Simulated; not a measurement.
# ZrSeS (1T monolayer (Janus)): the gap up the ladder of methods

Wanted: a ladder of band gaps for ZrSeS (1T monolayer (Janus)), cheapest first.

Calculated with an electronic-structure code; density functionals, hybrids and G0W0, plane waves, PAW.

### 1. Set-up

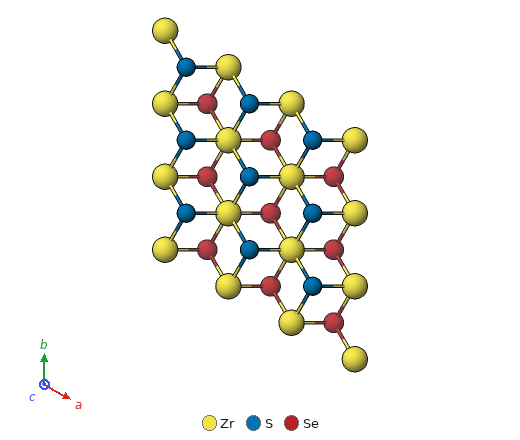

The cell as given, from above (zirconium yellow, sulfur blue, selenium red). 3×3×1 cells are drawn. Some periodic images of atoms are drawn too.

The cell holds 3 atoms: 1 Zr, 1 S and 1 Se. Cell: a = 3.748 Å, b = 3.748 Å, c = 29.200 Å, α = 90.0°, β = 90.0°, γ = 120.0°. Vacuum lies along c.

As a file:

```cif
data_structure
_symmetry_space_group_name_H-M 'P 1'
_symmetry_Int_Tables_number 1
_cell_length_a 3.7478
_cell_length_b 3.7478
_cell_length_c 29.2000
_cell_angle_alpha 90.000
_cell_angle_beta 90.000
_cell_angle_gamma 120.000
_cell_volume 355.19
loop_
_atom_site_label
_atom_site_type_symbol
_atom_site_fract_x
_atom_site_fract_y
_atom_site_fract_z
_atom_site_occupancy
Zr1 Zr 0.00000 0.00000 0.50427 1
S2 S 0.33333 0.66667 0.55168 1
Se3 Se 0.66667 0.33333 0.44832 1
```

The structure was relaxed with PBE. The runs that relaxed it are not among those shown. The Coulomb interaction is cut off across the vacuum.

### 2. PBE on the 6×6×1 mesh

The cheap functional maps the bands first; the places of the edges decide which points the dearer methods must see.

This step: DFT, PBE, plane waves, PAW; PAW set soft_1.

The input, input.yaml:

```yaml
crystal:
  lattice:
    - [3.7477856942, 0.0, 0.0]
    - [-1.8738928471, 3.2456776191, 0.0]
    - [0.0, 0.0, 29.2]
  atoms:
    - { symbol: Zr, position: [0.0, 0.0, 0.504270718] }
    - { symbol: S, position: [0.3333333333, 0.6666666667, 0.551681759] }
    - { symbol: Se, position: [0.6666666667, 0.3333333333, 0.448318241] }
  periodic: [true, true, false]
kpoints:
  mp_grid: { grid: [6, 6, 1] }
  band_path:
    path:
      - [0, 0, 0]
      - [0.5, 0, 0]
      - [0.3333333333333, 0.3333333333333, 0]
      - [0, 0, 0]
    npoints: 10
hamiltonian:
  xc: pbe
  pseudopotentials: { kind: paw, paw: { folder: soft_1 } }
scf:
  occupations: { method: fermi_dirac, width: 0.02 }
  n_extra_bands: 5
output:
  eigenvalues: true
  write_density: true
  write_potential: true
  elf: true
  volumetric_format: npy
```

Run with:

```bash
> dft run input.yaml --threads 4 --pin off --max-ram 17510MiB --backend cpu --events-out ev --progress --plain --runs-dir out
```

Numbers of over 12 decimals in the logs are rounded to 6 here.

Output:

```text
scf.n_extra_bands = 5 over 17 filled bands (N_el = 34.0): the run solves 22 bands
Engine: dft, aarch64-unknown-linux-gnu
Pseudopotentials: kind: paw
Pseudopotential: Zr, paw, valence charge 12, recommended cutoff 420 eV (normal), soft_1/Zr.paw
Pseudopotential: S, paw, valence charge 6, recommended cutoff 420 eV (normal), soft_1/S.paw
Pseudopotential: Se, paw, valence charge 16, recommended cutoff 420 eV (normal), soft_1/Se.paw
Functional definition: PBE
  parameter kappa = 0.804
  parameter beta = 0.066725
  exchange = pbe_x(kappa = kappa, mu = beta*pi^2/3)
  correlation = pbe_c(beta = beta)
Crystal: 3 atoms, lattice volume = 355.192 Å³
Basis set: ecut = 420 eV, 6973 PW (Γ)
Bands: 22, of which v1, the nominal top of the filled ones, is band 17 counted from 1 (16 counted from 0)
Symmetry: 6 space group operations
Space group: P3m1 (ITA 156), of the structure as read, at distance tolerance 7.1e-5 Å
k-points: 7 of 36 (time reversal used)
Non-local potential: Zr, projectors of the file, l = 0: 3, l = 1: 2, l = 2: 2, l = 3: 1
Non-local potential: S, projectors of the file, l = 0: 2, l = 1: 2, l = 2: 1
Non-local potential: Se, projectors of the file, l = 0: 2, l = 1: 2, l = 2: 3, l = 3: 1
PAW form: soft (Blöchl's): semilocal exchange-correlation on the pseudo side does not see the compensation charge
PAW one-centre angular grid: Zr, 590 points (default); XC on 64 Gauss nodes
PAW one-centre angular grid: S, 110 points (default); XC on 64 Gauss nodes
PAW one-centre angular grid: Se, 590 points (default); XC on 64 Gauss nodes
Initial density: superposition of atomic densities (neutral atoms: chi_scale 0, normalization atom)
Initial wavefunctions: pseudopotential atomic-orbital guess
Functional: x = pbe(κ = 0.804, μ = 0.219515), c = pbe(β = 0.066725)
SCF iter   1: F=—  HF=-10560.059880 eV  |F-HF|=—  |Δ(HF+E_count)|=         —  Δρ=2.04e-2  dr2=2.42e0  ethr=3.10e-3  ⟨swp⟩=14.9  Hψ=1254  notcnv=0
preconditioner: auto → none  [insulator: Δε(μ)=1.456 eV  Ē_g=8.638 eV  σ=0.020 eV  W_gap=1.00  n_scr=16 (ndim 8)  ℏωp=7.9 eV  f_vac=0.759  D(μ)=0.00/eV (n_scr^D=0)  ε∞_Penn≈1.8]
SCF iter   2: F=—  HF=-10559.558216 eV  |F-HF|=—  |Δ(HF+E_count)|=   5.02e-1  Δρ=1.19e-2  dr2=1.05e0  ethr=3.10e-3  ⟨swp⟩=4.3  Hψ=399  notcnv=0  defer=7
SCF iter   3: F=—  HF=-10559.439757 eV  |F-HF|=—  |Δ(HF+E_count)|=   1.18e-1  Δρ=6.58e-3  dr2=3.70e-1  ethr=3.08e-3  ⟨swp⟩=3.9  Hψ=309  notcnv=0  defer=7
SCF iter   4: F=—  HF=-10559.383731 eV  |F-HF|=—  |Δ(HF+E_count)|=   5.60e-2  Δρ=3.26e-3  dr2=3.96e-2  ethr=1.09e-3  ⟨swp⟩=2.7  Hψ=272  notcnv=0  defer=7
SCF iter   5: F=—  HF=-10559.395223 eV  |F-HF|=—  |Δ(HF+E_count)|=   1.15e-2  Δρ=1.96e-3  dr2=1.50e-1  ethr=1.16e-4  ⟨swp⟩=4.6  Hψ=321  notcnv=0  defer=7  recentre
SCF iter   6: F=—  HF=-10559.380217 eV  |F-HF|=—  |Δ(HF+E_count)|=   1.50e-2  Δρ=4.26e-4  dr2=1.71e-3  ethr=1.16e-4  ⟨swp⟩=4.4  Hψ=296  notcnv=0  defer=5
SCF iter   7: F=—  HF=-10559.380084 eV  |F-HF|=—  |Δ(HF+E_count)|=   1.33e-4  Δρ=1.73e-4  dr2=5.81e-5  ethr=5.02e-6  ⟨swp⟩=2.9  Hψ=306  notcnv=0  defer=5
SCF iter   8: F=—  HF=-10559.380081 eV  |F-HF|=—  |Δ(HF+E_count)|=   3.08e-6  Δρ=4.07e-5  dr2=8.98e-6  ethr=1.71e-7  ⟨swp⟩=3.1  Hψ=329  notcnv=0  defer=5
SCF iter   9: F=—  HF=-10559.380080 eV  |F-HF|=—  |Δ(HF+E_count)|=   7.37e-7  Δρ=1.72e-5  dr2=7.29e-7  ethr=2.64e-8  ⟨swp⟩=2.7  Hψ=297  notcnv=0  defer=5
SCF iter  10: F=—  HF=-10559.380080 eV  |F-HF|=—  |Δ(HF+E_count)|=   1.62e-7  Δρ=4.92e-6  dr2=1.23e-7  ethr=2.15e-9  ⟨swp⟩=2.9  Hψ=258  notcnv=0  defer=5
SCF iter  11: F=-10559.380080 eV  HF=-10559.380080 eV  |F-HF|=2.85e-9  |Δ(HF+E_count)|=   1.70e-8  Δρ=9.75e-7  dr2=4.17e-9  ethr=2.94e-10  ⟨swp⟩=12.1  Hψ=558  notcnv=0
SCF 1 converged in 11 iterations: F = -10559.380080 eV  dr2 = 4.17e-9
[...]
NSCF: frozen V_eff on 31 k-points
WARN: The output density's exchange-correlation potential varies sharply where the density is thin. Do not read a vacuum level from v_tot or v_xc, or from such a field of the output density. On a cell that repeats whose density bears no net charge and no dipole along the vacuum's axis use v_es (v_loc + v_h of the components); under efield.dipole_correction with no amplitude use v_es + v_field, which holds any externa [...]
SCF converged after 11 iterations
Free energy (F): -10559.380080 eV
Harris-Foulkes:  -10559.380080 eV  (|F-HF|=2.85e-9)
Internal energy: -10559.380080 eV  (E = F + TS)
E sigma→0 (E₀):  -10559.380080 eV
Fermi energy:    -5.507217 eV
--- Per-component energies (eV) ---
  E_band       = -1004.111914
  E_kinetic    = 531.020760
  E_local      = -53956.686375  (includes V_loc(G=0)·N_el)
  E_nonlocal   = -247.393803
  E_hartree    = 26658.243344
  E_xc         = -329.138315
  E_vxc        = -356.273068  (∫ρ·V_xc dr)
  E_paw        = -5701.804243  (= ΣΔE_a)
  E_vpaw       = -291.262016  (= ΣTr[D̂ρ^β])
  E_aug_tail   = -0.000397  (compensation charges beyond the density's cutoff)
  E_ewald      = 22486.378948
  E_smearing   = -0.000000  (= −TS)
  E_closure    = 0.000000  (closes the sum)
  Σ components = -10559.380080   (vs F -10559.380080, Δ=0.00e0)
--- Band table (eV; the first three rows and the last of 7) ---
  k-point 0: bands = [... 13 lower, -8.7207, -6.9662, -5.8785, -5.8785, -4.6225, -4.6225, -3.8056, -1.1455, ... 1 higher]
  k-point 1: bands = [... 13 lower, -8.6011, -7.3964, -6.5519, -6.4863, -4.6144, -3.8893, -3.4082, -1.9624, ... 1 higher]
  k-point 2: bands = [... 13 lower, -8.5029, -8.4834, -6.9307, -6.8858, -4.9730, -3.2602, -2.9948, -1.3138, ... 1 higher]
  k-point 6: bands = [... 13 lower, -9.1498, -8.0212, -7.8175, -7.7504, -3.9255, -3.3941, -3.1123, -1.3284, ... 1 higher]
```

Run time: 5.2 s. Hardware: 4 threads of Arm Neoverse V1, shared host; peak memory 0.58 GiB.

This step gave:

```yaml
filled_bands: 17
gap: 0.7507 eV
valence_top_at: Γ
conduction_bottom_at: M
least_direct_gap: 1.256 eV
cell_height: 29.20 Å
thickness_between_outer_atoms: 3.018 Å
ionisation_potential_top_face: 5.852 eV
electron_affinity_top_face: 5.101 eV
```

The gap is indirect, with the least direct gap 0.51 eV higher.

### 3. PBE+SOC on the 9×9×1 mesh

The many-body steps leave out spin-orbit coupling, so its effect is taken from a two-component run, with twice the bands.

This step: DFT, PBE with spin-orbit coupling, plane waves, PAW; PAW set soft_1.

input.yaml: that of step 2 with these lines changed.

```diff
@@ -11,3 +11,3 @@
 kpoints:
-  mp_grid: { grid: [6, 6, 1] }
+  mp_grid: { grid: [9, 9, 1] }
   band_path:
@@ -21,6 +21,9 @@
   xc: pbe
-  pseudopotentials: { kind: paw, paw: { folder: soft_1 } }
+  pseudopotentials: { kind: paw_fr, paw: { folder: soft_1 } }
 scf:
   occupations: { method: fermi_dirac, width: 0.02 }
-  n_extra_bands: 5
+  n_extra_bands: 10
+magnetization:
+  noncollinear: true
+  spin_orbit: true
 output:
```

Output:

```text
[...]
non-collinear run that drives no moment, with spin-orbit: no starting moment large enough to seed its density (crystal.atoms[].spin), no starting occupations that ask for one, no magnetisation constraint and no magnetic field, so the semilocal B_xc is pinned to zero
Crystal: 3 atoms, lattice volume = 355.192 Å³
Basis set: ecut = 420 eV, 6973 PW (Γ)
Bands: 44, of which v1, the nominal top of the filled ones, is band 34 counted from 1 (33 counted from 0)
Symmetry: 6 space group operations + 6 with time reversal
[...]
k-points: 12 of 81 (time reversal used)
Projection manifold: j_resolved (fully-relativistic pseudo-atomic orbitals)
[...]
Magnetization: |M| = 0.0000 μB,  M = (+0.0000, +0.0000, +0.0000) μB
Absolute magnetization: 0.0000 μB (∫|m|)
  site 0: m = (+0.0000, +0.0000, +0.0000) μB, |m| = 0.0000 μB  (R = 1.06 Å)
  site 1: m = (+0.0000, +0.0000, +0.0000) μB, |m| = 0.0000 μB  (R = 1.06 Å)
  site 2: m = (+0.0000, +0.0000, +0.0000) μB, |m| = 0.0000 μB  (R = 1.12 Å)
Free energy (F): -10560.419390 eV
[...]
Internal energy: -10560.419390 eV  (E = F + TS)
E sigma→0 (E₀):  -10560.419390 eV
Fermi energy:    -5.453359 eV
[...]
--- Band table (eV; the first three rows and the last of 12) ---
  k-point 0: bands = [... 30 lower, -5.9839, -5.9839, -5.7696, -5.7696, -4.6168, -4.6168, -4.6116, -4.6116, ... 6 higher]
  k-point 1: bands = [... 30 lower, -6.7214, -6.5040, -6.2233, -6.2005, -4.5401, -4.5345, -4.1970, -4.1964, ... 6 higher]
  k-point 2: bands = [... 30 lower, -6.7727, -6.7038, -6.5240, -6.4865, -4.7330, -4.7218, -3.6134, -3.6085, ... 6 higher]
  k-point 11: bands = [... 30 lower, -7.8917, -7.8062, -7.7400, -7.7002, -3.9200, -3.9130, -3.4234, -3.3491, ... 6 higher]
  ° read free of the cell's end (the report's vacuum.weakly_bound_levels)
[key lines of the parts left out:]
SCF converged after 11 iterations
```

It took 42 s on 4 threads; peak memory 1.6 GiB; 2.7 min of CPU time.

This step gave:

```yaml
filled_bands: 34
gap: 0.6490 eV
valence_top_at: Γ
conduction_bottom_at: M
least_direct_gap: 1.153 eV
cell_height: 29.20 Å
thickness_between_outer_atoms: 3.018 Å
ionisation_potential_top_face: 5.748 eV
electron_affinity_top_face: 5.099 eV
```

The gap stands −0.10 eV against PBE.

### 4. r2SCAN on the 9×9×1 mesh

The meta-GGA depends on the orbitals through the kinetic-energy density, which usually opens the gap somewhat.

This step: DFT, r2SCAN, plane waves, PAW; PAW set soft_1.

input.yaml, the sections that differ from step 3:

```yaml
kpoints:
  mp_grid: { grid: [9, 9, 1] }
  band_path:
    path: [[0.0, 0.0, 0.0], [0.5, 0.0, 0.0], [0.3333333333, 0.3333333333, 0.0]]
    npoints: 1
hamiltonian:
  xc: r2scan
  pseudopotentials: { kind: paw, paw: { folder: soft_1 } }
scf:
  occupations: { method: fixed }
  n_extra_bands: 5
# crystal, output: as in step 3
# magnetization: removed
```

Output:

```text
[...]
Crystal: 3 atoms, lattice volume = 355.192 Å³
Basis set: ecut = 500 eV, 8987 PW (Γ), exchange–correlation on 120×120×864 points (64 copies of the dense FFT grid, shifted against one another)
Bands: 22, of which v1, the nominal top of the filled ones, is band 17 counted from 1 (16 counted from 0)
Symmetry: 6 space group operations
[...]
k-points: 12 of 81 (time reversal used)
[...]
--- Band table (eV; the first three rows and the last of 12) ---
  k-point 0: bands = [... 13 lower, -9.1657, -7.3015, -6.2104, -6.2104, -4.6360, -4.6360, -3.7431, -1.1479, ... 1 higher]
  k-point 1: bands = [... 13 lower, -9.1073, -7.1724, -6.8992, -6.5480, -4.5545, -4.2270, -3.5475, -1.6737, ... 1 higher]
  k-point 2: bands = [... 13 lower, -8.9935, -8.3358, -7.0102, -6.8786, -4.7294, -3.6119, -3.2140, -1.8943, ... 1 higher]
  k-point 11: bands = [... 13 lower, -9.5135, -8.4195, -8.1896, -8.1134, -3.8898, -3.3731, -3.0710, -1.3245, ... 1 higher]
[key lines of the parts left out:]
SCF converged after 11 iterations
Free energy (F): -10584.009967 eV
Fermi energy:    -6.210432 eV
```

Run time: 11 s. Hardware: 4 threads; peak memory 1.2 GiB.

Numbers from this step:

```
gap                             : 1.070 eV
valence top at                  : Γ
conduction bottom at            : M
least direct gap                : 1.574 eV
ionisation potential (top face) : 6.153 eV
electron affinity (top face)    : 5.083 eV
```

The gap stands +0.32 eV against PBE.

### 5. HSE06 on the 6×6×1 mesh

HSE06 mixes in a quarter of exact exchange at short range. Exchange couples all pairs of k points, which makes a full band path dear, so levels are read on the mesh and at chosen points.

This step: DFT, HSE06, plane waves, PAW; PAW set soft_1.

input.yaml: that of step 4 with these lines changed.

```diff
@@ -11,3 +11,3 @@
 kpoints:
-  mp_grid: { grid: [9, 9, 1] }
+  mp_grid: { grid: [6, 6, 1] }
   band_path:
@@ -16,3 +16,3 @@
 hamiltonian:
-  xc: r2scan
+  xc: hse06
   pseudopotentials: { kind: paw, paw: { folder: soft_1 } }
@@ -21,2 +21,3 @@
   n_extra_bands: 5
+  convergence: { dr2_threshold: 1.0e-10 }
 output:
```

Output:

```text
[...]
davidson cushion auto → on  (no smearing: the cushion is to keep the highest requested band from converging to the state above it; pin scf.eigensolver.cushion to override)
Crystal: 3 atoms, lattice volume = 355.192 Å³
Basis set: ecut = 420 eV, 6973 PW (Γ)
Bands: 22, of which v1, the nominal top of the filled ones, is band 17 counted from 1 (16 counted from 0)
Symmetry: 6 space group operations
[...]
k-points: 7 of 36 (time reversal used)
[...]
k-point 0: bands = [... 13 lower, -9.6470, -7.6317, -6.4461, -6.4461, -4.3845, -4.3845, -3.4655, -0.8126, ... 1 higher]
  k-point 1: bands = [... 13 lower, -9.5240, -8.0764, -7.1944, -7.0682, -4.3987, -3.6041, -3.0532, -1.6888, ... 1 higher]
  k-point 2: bands = [... 13 lower, -9.4221, -9.3275, -7.6269, -7.5614, -4.7993, -2.8611, -2.5801, -0.9742, ... 1 higher]
  k-point 6: bands = [... 13 lower, -10.0703, -8.8597, -8.6020, -8.5822, -3.5899, -3.0406, -2.7071, -1.0044, ... 1 higher]
  the weakly bound empty levels are not read free of the cell's end (exact_exchange)
[key lines of the parts left out:]
Free energy (F): -10564.008618 eV
Fermi energy:    -6.446071 eV
```

Elapsed: 87 s, on 4 threads; peak memory 5 GiB.

Numbers from this step:

| Property | Result |
| --- | --- |
| gap | 1.468 eV |
| valence top at | Γ |
| conduction bottom at | M |
| least direct gap | 2.062 eV |
| ionisation potential (top face) | 6.392 eV |
| electron affinity (top face) | 4.924 eV |

The gap stands +0.72 eV against PBE.

### 6. PBE0 on the 6×6×1 mesh

PBE0 keeps its quarter of exact exchange at all distances, which suits crystals with ε∞ near 4 best.

This step: DFT, PBE0, plane waves, PAW; PAW set soft_1.

input.yaml: that of step 5 with these lines changed.

```diff
@@ -16,3 +16,3 @@
 hamiltonian:
-  xc: hse06
+  xc: pbe0
   pseudopotentials: { kind: paw, paw: { folder: soft_1 } }
@@ -21,8 +21,3 @@
   n_extra_bands: 5
-  convergence: { dr2_threshold: 1.0e-10 }
 output:
   eigenvalues: true
-  write_density: true
-  write_potential: true
-  elf: true
-  volumetric_format: npy
```

Output:

```text
[...]
Crystal: 3 atoms, lattice volume = 355.192 Å³
Basis set: ecut = 420 eV, 6973 PW (Γ)
Bands: 22, of which v1, the nominal top of the filled ones, is band 17 counted from 1 (16 counted from 0)
Symmetry: 6 space group operations
[...]
k-points: 7 of 36 (time reversal used)
[...]
k-point 0: bands = [... 13 lower, -10.0544, -8.0081, -6.7728, -6.7728, -4.0523, -4.0523, -3.1089, -0.5252, ... 1 higher]
  k-point 1: bands = [... 13 lower, -9.9279, -8.4495, -7.5589, -7.4134, -4.0592, -3.2485, -2.6876, -1.3434, ... 1 higher]
  k-point 2: bands = [... 13 lower, -9.8253, -9.7315, -7.9985, -7.9216, -4.4619, -2.4940, -2.2111, -0.6170, ... 1 higher]
  k-point 6: bands = [... 13 lower, -10.4850, -9.2541, -8.9916, -8.9745, -3.2330, -2.6709, -2.3339, -0.6408, ... 1 higher]
  the weakly bound empty levels are not read free of the cell's end (exact_exchange)
[key lines of the parts left out:]
Free energy (F): -10563.848765 eV
Fermi energy:    -6.772795 eV
```

The job ended after 87 s (4 threads; peak memory 5.1 GiB; 5.3 min of CPU time).

Numbers from this step:

| Quantity | Value |
| --- | --- |
| gap | 2.130 eV |
| valence top at | Γ |
| conduction bottom at | M |
| least direct gap | 2.720 eV |
| ionisation potential (top face) | 6.718 eV |
| electron affinity (top face) | 4.588 eV |

The gap stands +1.38 eV against PBE.

(Part 1 of 2 ends here.)

[Paths, hosts, dates, memory and timing lines, banners, echoed tables and standing remarks are left out of the program output.]

[Logs are printed without paths, hosts, clocks, repeated set-up lines and the standing remarks that a program may print on its own settings, such as how far it seeks lower states.]

[Runs of the session that timed out or met a known fault of the program may be left out.]

[Cells called generated may have been cut or substituted from an entry of the Crystallography Open Database or the Materials Project.]

[Hosts, paths, dates, database ids (printed as entryN), source tags and the programs' standing remarks are cut or masked in the printed files.]
